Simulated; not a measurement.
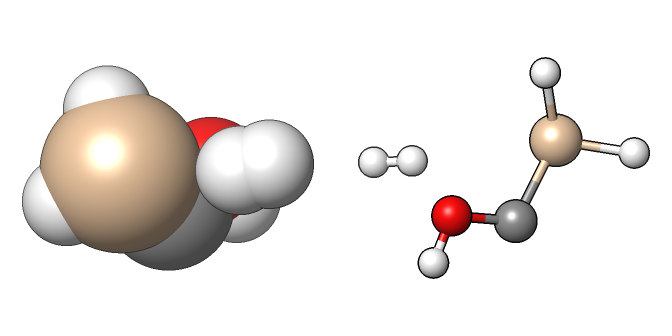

Simulated data, not a measurement (program: the program).

The same structure drawn twice, from different directions. Colours: oxygen red, carbon grey, silicon light orange, hydrogen white.

State: charge −1, singlet.

Q: Count the atoms of each element.

A: CH₅OSi⁻, 8 atoms: 1 carbon, 5 hydrogen, 1 oxygen and 1 silicon. Judged by distances it falls into 2 fragments: CH3OSi, H2.

Q: How many bonds of each kind are drawn?

A: 2 Si–H, 1 C–O, 1 C–Si, 1 O–H, 1 H–H. Sticks follow a distance rule.

Q: Give the symmetry (Schoenflies symbol).

A: C1.

The PBE0-D4/def2-TZVPD run behind this (8 atoms in its input) took 98 s of wall time on 2 threads of Intel Xeon Platinum 8175M. The host was shared with other jobs. The program was a development build.
